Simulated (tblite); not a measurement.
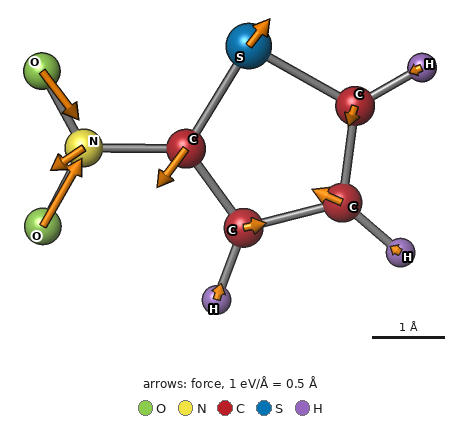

Starting geometry of C$_{4}$H$_{3}$NO$_{2}$S with the computed forces as orange arrows. The picture is a ball-and-stick view, seen face on.

All numbers below come from GFN2-xTB geometry optimisation, gas phase in tblite 0.8.0. 

Is this structure relaxed? If not, where do the atoms go?

Answer. It isn't relaxed: the largest force vector, on an O atom, is 2.26 eV/Å. The final displacements follow the starting forces only in part (cosine between the two patterns 0.56). An O atom moves most after the best rigid fit: 0.090 Å. By element the largest moves are O 0.090 Å, H 0.047 Å, C 0.035 Å, N 0.031 Å, S 0.018 Å. Near-neighbour distances that change, for instance: N–O 1.251 → 1.214 Å, C–S 1.696 → 1.729 Å, C–C 1.431 → 1.402 Å, C–N 1.436 → 1.407 Å. Among the angles between lasting bonds that change: O–N–C 119.0° → 117.0°. After 24 geometry steps the energy has fallen by 0.148 eV.
